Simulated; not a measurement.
## Molecular dynamics, with input and output: C$_{3}$H$_{6}$S (part 3 of 4)

The same run, continued: C$_{3}$H$_{6}$S; RKS PBE0-D4/6-31G. It belongs to a series of runs on one base structure; here: dynamics from the highest image of the converged band.

Geometry of the input (Å):
```
C  -0.6568  1.0226  0.0218
C  0.1911  -0.1312  0.5698
C  1.0499  -0.9203  -0.1972
S  0.2324  -1.7465  -1.5442
H  -0.8262  0.9248  -1.0532
H  -1.6279  1.0807  0.5219
H  -0.1284  1.9671  0.2060
H  -0.6936  -1.0949  -0.2100
H  0.4714  0.0216  1.6140
H  2.0711  -1.1751  0.0740
```

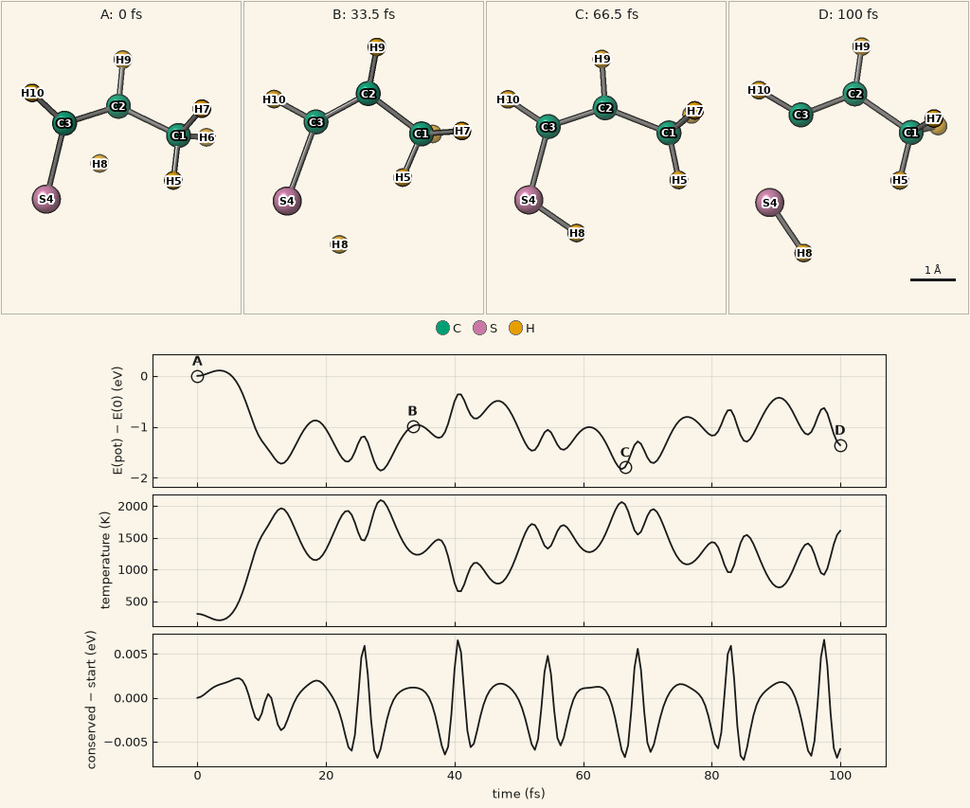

**Figure 1.** Frames of the molecular dynamics (ball-and-stick, seen at a tilt) above the curves, on which the letters mark them. The trajectory kept here has 201 frames over 100 fs. The temperature starts at 300 K, ranges from 199 to 2092 K and averages 1379 K over the second half. The potential energy ends 1.359 eV below its first value. The conserved quantity stays within 0.014 eV. After an unweighted best fit of the last frame on the first, the root-mean-square displacement is 0.78 Å, and H8 has moved furthest (2.06 Å).

```
Total energy: -14032.67644072 eV, -515.6913475067 hartree
Atom 0 at    -0.700398     1.056997     0.123387 Å, force     0.167583    -1.162532     0.881760 eV/Å
Atom 1 at     0.354346     0.104939     0.737490 Å, force    -0.648922     1.161089    -1.447249 eV/Å
Atom 2 at     0.932154    -0.851844     0.027774 Å, force    -0.721577    -1.309409    -1.260920 eV/Å
Atom 3 at     0.243713    -1.857284    -1.676936 Å, force     1.807133    -0.224053     1.574512 eV/Å
Atom 4 at    -1.096014     0.653647    -0.832763 Å, force     0.361481     0.219797     0.461202 eV/Å
Atom 5 at    -1.542150     1.078406     0.846350 Å, force     0.228099     0.657935    -0.458546 eV/Å
Atom 6 at    -0.226554     2.047455    -0.056352 Å, force    -0.549813    -0.429400     0.263838 eV/Å
Atom 7 at    -0.766711    -1.449294    -2.509397 Å, force    -0.258340     1.104724     0.553144 eV/Å
Atom 8 at     0.706655     0.336643     1.750061 Å, force     0.146026    -0.009694    -0.359271 eV/Å
Atom 9 at     1.807179    -1.458855     0.288419 Å, force    -0.531670    -0.008458    -0.208469 eV/Å
Dipole moment:    -0.129991     0.450262     0.283616 e Å
```

Trajectory as extended XYZ (Å, eV, eV/Å), 45 of the 201 frames kept, from step=0 to step=200
```
10
Properties=species:S:1:pos:R:3:forces:R:3 step=0 time_fs=0.0 energy=-14031.31729 temperature=300.0
C    -0.6568    1.0226    0.0218   -0.0078   0.0122  -0.0014
C     0.1911   -0.1312    0.5698    0.0150  -0.0095  -0.0006
C     1.0499   -0.9203   -0.1972   -0.0072   0.0054   0.0010
S     0.2324   -1.7465   -1.5442   -0.0063   0.0022   0.0048
H    -0.8262    0.9248   -1.0532    0.0012  -0.0020  -0.0025
H    -1.6279    1.0807    0.5219   -0.0017  -0.0030   0.0003
H    -0.1284    1.9671    0.2060    0.0008  -0.0054   0.0025
H    -0.6936   -1.0949   -0.2100    0.0004  -0.0011  -0.0074
H     0.4714    0.0216    1.6140    0.0019   0.0020  -0.0026
H     2.0711   -1.1751    0.0740    0.0037  -0.0007   0.0061
10
Properties=species:S:1:pos:R:3:forces:R:3 step=5 time_fs=2.5 energy=-14031.22967 temperature=216.4
C    -0.6571    1.0355    0.0222   -0.8945  -0.8884   0.5960
C     0.1947   -0.1447    0.5751    0.2335   0.8684  -0.5265
C     1.0576   -0.9137   -0.2054   -0.5828   0.1717   0.8913
S     0.2316   -1.7468   -1.5420   -0.4353   0.1245  -0.0494
H    -0.8596    0.8541   -1.0316    0.2126   0.5015  -0.3193
H    -1.6791    1.0511    0.5079    1.1429   0.2801  -0.2168
H    -0.0907    1.9665    0.2222   -0.4893  -0.2666  -0.2553
H    -0.7091   -1.0717   -0.2881   -0.0296  -0.4943  -0.5773
H     0.4551    0.0782    1.5989    0.3452  -0.2382   0.4238
H     2.0413   -1.2147    0.1027    0.4972  -0.0588   0.0335
10
Properties=species:S:1:pos:R:3:forces:R:3 step=9 time_fs=4.5 energy=-14031.24292 temperature=229.8
C    -0.6603    1.0427    0.0244   -0.8344  -1.8781   0.1305
C     0.1985   -0.1525    0.5777    0.8082   1.6708  -0.1864
C     1.0620   -0.9079   -0.2089   -0.2924   0.1518   1.7660
S     0.2305   -1.7469   -1.5403   -0.8856   0.2582  -0.0470
H    -0.8778    0.8175   -1.0264    0.3739   0.8065  -0.1897
H    -1.6769    1.0384    0.4890    0.8258   0.4371   0.0993
H    -0.0792    1.9561    0.2254   -0.4867  -0.0959  -0.3054
H    -0.7227   -1.0733   -0.3745   -0.0829  -0.9752  -1.2837
H     0.4555    0.1138    1.6023    0.4387  -0.4431   0.1225
H     2.0355   -1.2483    0.1265    0.1356   0.0679  -0.1061
10
Properties=species:S:1:pos:R:3:forces:R:3 step=14 time_fs=7.0 energy=-14031.66029 temperature=633.6
C    -0.6675    1.0430    0.0274    0.2025  -2.9033  -0.7069
C     0.2072   -0.1545    0.5804    1.6958   2.5821   0.3252
C     1.0663   -0.9000   -0.2050    0.0305   0.0682   2.5488
S     0.2276   -1.7466   -1.5382   -1.2003   0.4162  -0.1244
H    -0.8807    0.8146   -1.0293    0.3902   0.8332  -0.0305
H    -1.6386    1.0457    0.4744   -0.6881   0.4386   0.7902
H    -0.0887    1.9403    0.2137   -0.1242   0.3213  -0.1851
H    -0.7450   -1.1297   -0.5553   -0.3275  -1.4129  -2.0575
H     0.4794    0.1344    1.6107    0.4394  -0.5334  -0.3411
H     2.0328   -1.2860    0.1502   -0.4183   0.1900  -0.2187
10
Properties=species:S:1:pos:R:3:forces:R:3 step=18 time_fs=9.0 energy=-14032.34332 temperature=1290.1
C    -0.6729    1.0331    0.0277    0.5707  -2.7283  -0.4459
C     0.2199   -0.1471    0.5834    1.7765   2.7985   0.0605
C     1.0696   -0.8935   -0.1932   -0.6038  -0.1436   2.1717
S     0.2238   -1.7458   -1.5369    0.3344  -0.0906  -1.1163
H    -0.8667    0.8474   -1.0338    0.1889   0.4975  -0.1047
H    -1.6297    1.0701    0.4928   -0.8919   0.2815   0.7280
H    -0.1033    1.9393    0.1961    0.0170   0.3115  -0.0577
H    -0.7788   -1.2313   -0.7813   -1.4800  -0.6266  -0.9281
H     0.5172    0.1287    1.6054    0.3762  -0.3547  -0.2253
H     2.0157   -1.3089    0.1606   -0.2879   0.0548  -0.0821
10
Properties=species:S:1:pos:R:3:forces:R:3 step=23 time_fs=11.5 energy=-14032.84473 temperature=1777.1
C    -0.6777    1.0093    0.0266   -0.0979  -1.1235   0.7912
C     0.2434   -0.1253    0.5872    1.2113   2.5551  -0.4149
C     1.0703   -0.8861   -0.1692   -2.1739  -0.5776   0.7243
S     0.2203   -1.7452   -1.5372    3.3397  -0.8699  -2.0413
H    -0.8405    0.9123   -1.0455   -0.1443  -0.1213  -0.1271
H    -1.6558    1.1136    0.5484    0.5285  -0.1723  -0.2891
H    -0.1220    1.9515    0.1716   -0.1155  -0.2015   0.1154
H    -0.9146   -1.3827   -1.1017   -3.0006   0.6740   0.7923
H     0.5839    0.1047    1.5897    0.1927   0.1041   0.2901
H     1.9824   -1.3364    0.1704    0.2600  -0.2670   0.1591
10
Properties=species:S:1:pos:R:3:forces:R:3 step=27 time_fs=13.5 energy=-14033.02257 temperature=1945.8
C    -0.6815    0.9857    0.0282   -0.2190   0.2691   1.0428
C     0.2669   -0.0986    0.5891    0.8270   2.3417  -0.0840
C     1.0636   -0.8822   -0.1469   -2.4779  -1.0795  -0.1724
S     0.2212   -1.7457   -1.5401    0.5820  -0.2835  -1.3004
H    -0.8245    0.9610   -1.0593   -0.2905  -0.5800   0.1961
H    -1.6607    1.1423    0.5848    0.9960  -0.5544  -0.7489
H    -0.1412    1.9547    0.1564   -0.1381  -0.4601   0.2577
H    -1.1327   -1.4827   -1.3328    0.6436   0.1648   0.3649
H     0.6458    0.0885    1.5870   -0.0746   0.4338   0.3271
H     1.9636   -1.3681    0.1838    0.1514  -0.2520   0.1169
10
Properties=species:S:1:pos:R:3:forces:R:3 step=32 time_fs=16.0 energy=-14032.49895 temperature=1443.3
C    -0.6869    0.9576    0.0344    0.5701   1.2095   0.3915
C     0.2998   -0.0548    0.5914    0.5750   1.8631   0.7624
C     1.0446   -0.8826   -0.1200   -1.7037  -1.8837  -0.7393
S     0.2233   -1.7469   -1.5461   -1.3030  -0.3409  -1.5551
H    -0.8199    0.9895   -1.0647   -0.3177  -0.9720   0.5119
H    -1.6197    1.1483    0.5934    0.0581  -0.7287  -0.3303
H    -0.1712    1.9363    0.1514    0.0787  -0.1787   0.3211
H    -1.3685   -1.5961   -1.5965    2.9648   0.2316   0.8670
H     0.7176    0.0919    1.5979   -0.4390   0.6667  -0.1308
H     1.9441   -1.4186    0.2054   -0.4832   0.1331  -0.0983
10
Properties=species:S:1:pos:R:3:forces:R:3 step=36 time_fs=18.0 energy=-14032.19797 temperature=1153.4
C    -0.6893    0.9392    0.0410    1.5722   1.3402  -0.1174
C     0.3284   -0.0130    0.5956    0.4927   1.0379   0.8822
C     1.0229   -0.8893   -0.1009   -1.4819  -1.9684  -0.8548
S     0.2234   -1.7483   -1.5529   -1.3532  -0.5209  -1.7413
H    -0.8296    0.9721   -1.0491   -0.2696  -1.0341   0.2718
H    -1.5826    1.1228    0.5857   -1.2462  -0.6086   0.4731
H    -0.1927    1.9135    0.1607    0.2119   0.3100   0.2229
H    -1.4382   -1.6771   -1.7722    3.1165   0.4519   1.2812
H     0.7578    0.1226    1.6032   -0.4804   0.7492  -0.2861
H     1.9110   -1.4552    0.2195   -0.5620   0.2427  -0.1316
10
Properties=species:S:1:pos:R:3:forces:R:3 step=41 time_fs=20.5 energy=-14032.46911 temperature=1414.5
C    -0.6857    0.9224    0.0492    0.9718   1.7251   0.6266
C     0.3662    0.0433    0.6045    0.3999  -0.5043   0.0468
C     0.9887   -0.9062   -0.0807   -2.0428  -0.9936  -0.5564
S     0.2213   -1.7510   -1.5644   -0.8811  -0.7268  -1.7961
H    -0.8559    0.8962   -1.0182   -0.1465  -0.7963  -0.2893
H    -1.5976    1.0578    0.5991   -0.7841  -0.5898   0.3580
H    -0.2102    1.9019    0.1829   -0.0907   0.5559  -0.0783
H    -1.3600   -1.7532   -1.9217    2.6681   0.7102   1.6364
H     0.7844    0.2008    1.5968   -0.1266   0.7069   0.0280
H     1.8432   -1.4903    0.2312    0.0318  -0.0873   0.0244
10
Properties=species:S:1:pos:R:3:forces:R:3 step=45 time_fs=22.5 energy=-14032.92860 temperature=1855.6
C    -0.6792    0.9150    0.0577   -0.5116   1.9855   1.1557
C     0.3980    0.0870    0.6120    0.2360  -1.6359  -0.6856
C     0.9542   -0.9235   -0.0666   -2.2152  -0.0658  -0.0258
S     0.2185   -1.7541   -1.5760    0.6481  -0.8352  -1.4398
H    -0.8832    0.8009   -1.0024    0.0565  -0.3891  -0.1222
H    -1.6436    0.9808    0.6250    0.6730  -0.4696  -0.3158
H    -0.2276    1.9151    0.1981   -0.5728   0.3314  -0.3876
H    -1.1840   -1.7843   -1.9727    1.0910   0.8770   1.5441
H     0.7992    0.2936    1.5915    0.2277   0.4919   0.1974
H     1.7879   -1.5206    0.2408    0.3674  -0.2901   0.0797
10
Properties=species:S:1:pos:R:3:forces:R:3 step=50 time_fs=25.0 energy=-14032.64556 temperature=1584.5
C    -0.6735    0.9144    0.0730   -1.4027   1.3884   0.4530
C     0.4387    0.1342    0.6184   -0.0463  -2.1376  -0.7779
C     0.9017   -0.9455   -0.0488   -1.1351   0.2291   0.6865
S     0.2172   -1.7594   -1.5926    7.3089  -0.7024   0.9180
H    -0.9129    0.6642   -0.9848    0.3718   0.3571   0.5849
H    -1.6651    0.8618    0.6415    1.2937  -0.0293  -0.4366
H    -0.2809    1.9480    0.1955   -0.9031   0.0176  -0.6197
H    -0.9418   -1.7764   -1.9644   -5.8038   0.9066  -0.4248
H     0.8298    0.4331    1.5918    0.3712  -0.0998  -0.3039
H     1.7348   -1.5713    0.2558   -0.0546   0.0704  -0.0794
10
Properties=species:S:1:pos:R:3:forces:R:3 step=55 time_fs=27.5 energy=-14032.99989 temperature=1921.4
C    -0.6742    0.9206    0.0906   -0.7071   0.3096  -0.4889
C     0.4790    0.1711    0.6209   -0.4893  -1.7430  -0.7050
C     0.8435   -0.9665   -0.0278    0.2199   0.3063   0.9988
S     0.2279   -1.7660   -1.6079    4.3089  -0.5474   0.5724
H    -0.9217    0.5480   -0.9365    0.4231   0.9167   0.4756
H    -1.6172    0.7404    0.6362    0.3059   0.2908   0.3225
H    -0.3858    1.9833    0.1575   -0.7445  -0.0537  -0.5256
H    -0.9926   -1.7131   -1.9661   -3.2918   0.8851   0.1459
H     0.8819    0.5664    1.5744    0.3625  -0.7419  -0.7413
H     1.6790   -1.6182    0.2671   -0.3874   0.3776  -0.0543
10
Properties=species:S:1:pos:R:3:forces:R:3 step=59 time_fs=29.5 energy=-14033.06769 temperature=1990.4
C    -0.6775    0.9271    0.1032    0.2653  -0.0728  -0.6876
C     0.5096    0.1942    0.6203   -0.9999  -1.3282  -1.1064
C     0.7974   -0.9821   -0.0075    0.8151   0.6279   0.8018
S     0.2429   -1.7720   -1.6192   -1.1480   0.2187  -0.2231
H    -0.9113    0.4918   -0.8785    0.1929   0.8895  -0.3134
H    -1.5628    0.6543    0.6435   -0.7075   0.3072   0.9937
H    -0.5019    2.0092    0.1046   -0.4212  -0.1238  -0.2506
H    -1.1924   -1.6261   -1.9674    1.6703   0.2420   1.0679
H     0.9395    0.6438    1.5312    0.4435  -0.9474  -0.4978
H     1.6199   -1.6413    0.2742   -0.1104   0.1869   0.2155
10
Properties=species:S:1:pos:R:3:forces:R:3 step=64 time_fs=32.0 energy=-14032.48931 temperature=1434.3
C    -0.6808    0.9349    0.1164   -0.1350  -0.1903   0.1271
C     0.5431    0.2171    0.6142   -1.6394  -1.0438  -1.8092
C     0.7435   -0.9986    0.0212    1.2577   0.9285   0.2249
S     0.2599   -1.7790   -1.6336   -3.1508   1.0343   0.2516
H    -0.8898    0.4664   -0.8264   -0.2232   0.4395  -1.1143
H    -1.5270    0.5651    0.7015   -0.2703   0.6462   0.5359
H    -0.6677    2.0332    0.0270    0.0979  -0.4436   0.2406
H    -1.3595   -1.5062   -1.9162    3.1217  -0.3942   0.8168
H     1.0360    0.6911    1.4541    0.5643  -0.7922   0.1723
H     1.5427   -1.6622    0.2963    0.3770  -0.1844   0.5543
10
Properties=species:S:1:pos:R:3:forces:R:3 step=68 time_fs=34.0 energy=-14032.28012 temperature=1232.2
C    -0.6839    0.9404    0.1270   -1.0340  -0.5143   0.2227
C     0.5643    0.2315    0.6031   -1.7577  -0.8029  -1.8045
C     0.7048   -1.0088    0.0452    1.9124   0.6103  -0.1604
S     0.2694   -1.7833   -1.6447   -3.5715   1.4349   0.8128
H    -0.8805    0.4672   -0.8274   -0.3625   0.3140  -0.6228
H    -1.5117    0.5204    0.7721    0.4446   0.9956  -0.3342
H    -0.7975    2.0346   -0.0262    0.5851  -0.5797   0.6250
H    -1.3637   -1.4252   -1.8393    3.2089  -0.7128   0.4412
H     1.1363    0.6940    1.3965    0.3067  -0.6888   0.2824
H     1.4944   -1.6847    0.3360    0.2680  -0.0563   0.5377
10
Properties=species:S:1:pos:R:3:forces:R:3 step=73 time_fs=36.5 energy=-14032.45599 temperature=1400.4
C    -0.6923    0.9449    0.1409   -1.2153  -0.8200  -0.5932
C     0.5830    0.2461    0.5815   -1.2515  -0.5432  -1.1343
C     0.6655   -1.0189    0.0744    2.7982  -0.1189  -0.4443
S     0.2753   -1.7863   -1.6572   -3.0240   1.5668   1.5418
H    -0.8876    0.4858   -0.8562   -0.3335   0.2966   0.5060
H    -1.4710    0.5162    0.8420    0.3636   0.8180  -0.7243
H    -0.9266    2.0081   -0.0586    1.0699  -0.1335   0.8496
H    -1.2002   -1.3624   -1.7215    2.3266  -0.8211  -0.1093
H     1.2733    0.6603    1.3367   -0.5709  -0.6341  -0.1130
H     1.4457   -1.7130    0.4126   -0.1632   0.3892   0.2211
10
Properties=species:S:1:pos:R:3:forces:R:3 step=77 time_fs=38.5 energy=-14032.42444 temperature=1364.4
C    -0.7032    0.9457    0.1500   -0.3049  -0.5984  -1.2272
C     0.5934    0.2557    0.5598   -0.9470  -0.7313  -0.7768
C     0.6438   -1.0273    0.0962    3.0223  -0.3234  -0.6796
S     0.2761   -1.7866   -1.6652    0.4133   0.5740   2.0219
H    -0.9080    0.5128   -0.8625   -0.3441   0.0470   0.7554
H    -1.4239    0.5476    0.8698   -0.4392   0.1528  -0.1957
H    -0.9857    1.9805   -0.0492    1.2201   0.5914   0.7626
H    -0.9740   -1.3446   -1.6303   -1.3751   0.1858  -0.5040
H     1.3616    0.6066    1.2860   -1.0954  -0.3102  -0.1671
H     1.4020   -1.7212    0.4847   -0.1500   0.4124   0.0105
10
Properties=species:S:1:pos:R:3:forces:R:3 step=82 time_fs=41.0 energy=-14031.68103 temperature=656.8
C    -0.7177    0.9444    0.1560    0.8879   0.2461  -1.0345
C     0.6017    0.2640    0.5291   -1.3341  -1.3820  -0.8310
C     0.6301   -1.0389    0.1202    2.6581  -0.0014  -1.1450
S     0.2791   -1.7867   -1.6719    5.2517  -1.6985   1.7855
H    -0.9527    0.5470   -0.8344   -0.4837  -0.3901   0.0927
H    -1.3918    0.5923    0.8981   -1.1060  -0.4938   0.5186
H    -0.9944    1.9787    0.0023    1.2308   0.9449   0.5055
H    -0.8047   -1.2940   -1.5394   -6.4817   2.4371  -0.2363
H     1.4153    0.5263    1.2171   -0.9617   0.4102   0.3842
H     1.3424   -1.7124    0.5756    0.3387  -0.0724  -0.0397
10
Properties=species:S:1:pos:R:3:forces:R:3 step=86 time_fs=43.0 energy=-14032.14969 temperature=1099.9
C    -0.7266    0.9440    0.1573    0.6623   0.9501   0.3536
C     0.6037    0.2659    0.5016   -1.9412  -1.8379  -0.8981
C     0.6289   -1.0483    0.1354    2.2711   0.1473  -1.5355
S     0.2872   -1.7883   -1.6747   -0.4030   0.6777   2.4522
H    -1.0088    0.5597   -0.8056   -0.5639  -0.4038  -0.4628
H    -1.4086    0.6106    0.9377   -0.3864  -0.2266  -0.0720
H    -0.9485    2.0145    0.0660    1.1427   0.2192   0.2504
H    -0.9040   -1.1700   -1.4819   -0.8018  -0.0929  -0.8770
H     1.4168    0.4773    1.1770   -0.5368   0.9122   0.9286
H     1.3072   -1.7064    0.6466    0.5570  -0.3453  -0.1394
10
Properties=species:S:1:pos:R:3:forces:R:3 step=91 time_fs=45.5 energy=-14031.89106 temperature=855.7
C    -0.7351    0.9477    0.1605    0.0810   1.2354   1.0317
C     0.5975    0.2600    0.4635   -1.9091  -1.8056  -0.1427
C     0.6377   -1.0597    0.1474    2.1590  -0.3111  -1.7029
S     0.2968   -1.7893   -1.6740   -3.2218   2.0220   2.7903
H    -1.1070    0.5581   -0.7900   -0.1840   0.2715  -0.0050
H    -1.4461    0.6235    0.9800    0.5977   0.2278  -0.8193
H    -0.8323    2.0661    0.1570    0.6414  -0.8550  -0.2053
H    -1.0734   -1.0208   -1.4565    2.2363  -1.6989  -1.1451
H     1.3880    0.4645    1.1748   -0.6693   1.0102   0.8041
H     1.2905   -1.7151    0.7250    0.2687  -0.0963  -0.6059
10
Properties=species:S:1:pos:R:3:forces:R:3 step=95 time_fs=47.5 energy=-14031.83962 temperature=806.6
C    -0.7413    0.9551    0.1665    0.1509   0.8815   0.3964
C     0.5856    0.2489    0.4324   -1.4117  -1.3517   1.0265
C     0.6525   -1.0698    0.1510    2.0287  -0.6396  -1.7470
S     0.3004   -1.7875   -1.6697   -3.4309   2.0599   2.6659
H    -1.1942    0.5662   -0.7794    0.3380   0.8261   0.5162
H    -1.4548    0.6415    0.9826    0.6706   0.2657  -0.5607
H    -0.7105    2.0757    0.2225    0.0256  -0.9192  -0.5276
H    -1.1230   -0.9689   -1.4844    2.6302  -1.8942  -1.0088
H     1.3362    0.4966    1.2070   -1.0895   0.6417   0.1156
H     1.2901   -1.7273    0.7635    0.0880   0.1297  -0.8766
```

Cost: the PBE0-D4/6-31G dynamics run behind this (10 atoms in its input) needed 7.6 min (wall time) on one thread of Arm Neoverse V1, with a peak memory of 0.11 GiB. Command: `dft run input.yaml --threads 1 --pin off --max-ram 2048MiB --backend cpu --events-out ev --progress --plain --runs-dir out`. The host was shared, so the time is rough. The program was a development build.
